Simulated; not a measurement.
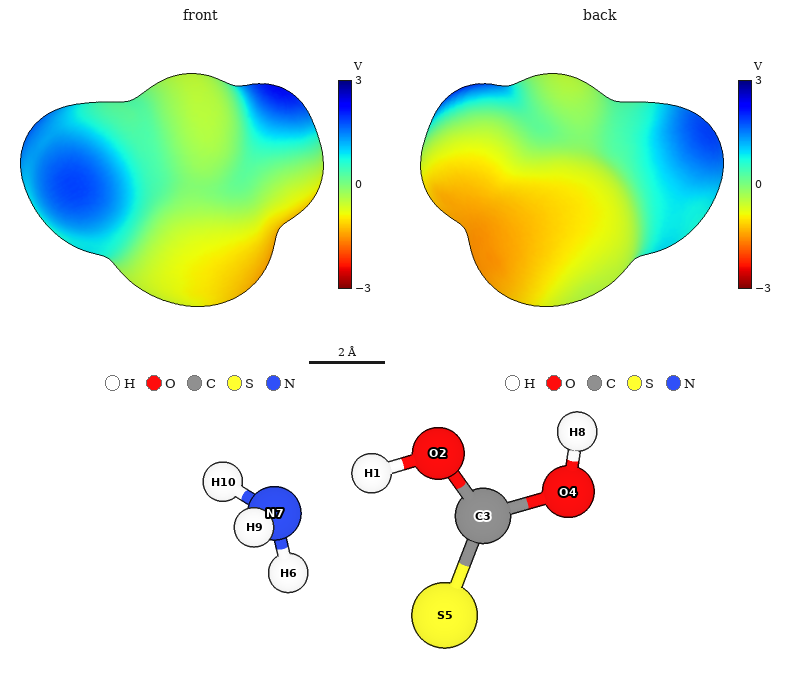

The picture shows: CH2O2S···NH3. The molecular electrostatic potential painted on the density surface at 0.001 e/bohr³, seen from the front and from behind; red is negative and blue positive. The bare structure is drawn below in the same view.

The reactant side of a reaction path; geometry: PBE0-D4/def2-TZVP.

These are results of RKS PBE0-D4/def2-TZVPP, not measurements.

The calculation's input:

```
crystal:
  periodic: [false, false, false]
  atoms:
    - {symbol: H, position_ang: [-0.622457, 0.207305, 0.181270]}
    - {symbol: O, position_ang: [0.035278, 0.507068, 0.929705]}
    - {symbol: C, position_ang: [1.258234, 0.147002, 0.659397]}
    - {symbol: O, position_ang: [2.109251, 0.523110, 1.606210]}
    - {symbol: S, position_ang: [1.788851, -0.676950, -0.667140]}
    - {symbol: H, position_ang: [-0.671003, -0.722890, -1.516047]}
    - {symbol: N, position_ang: [-1.464509, -0.312975, -1.024338]}
    - {symbol: H, position_ang: [1.604448, 0.987305, 2.289144]}
    - {symbol: H, position_ang: [-2.142886, -1.040425, -0.836240]}
    - {symbol: H, position_ang: [-1.895106, 0.381349, -1.622062]}
basis:
  gaussian: {orbitals: def2-TZVPP}
hamiltonian: {xc: pbe0, dispersion: d4}
output: {orbitals: {seedname: orbitals}}
```

Run with:

```sh
dft run in.yaml --threads 4 --pin off --events-out ev --progress --plain --max-ram 9574MiB
```

> Describe the electrostatic potential map.

The most negative region (about −1.5 V, or −35 kcal/mol for a unit charge) lies over S5, the most positive (about +2.1 V, or +48 kcal/mol for a unit charge) over H8.

The PBE0-D4/def2-TZVPP run behind this (10 atoms in its input) took 1.9 s of wall time on 4 threads of Arm Neoverse V2. The host was shared, and the program was a development build.
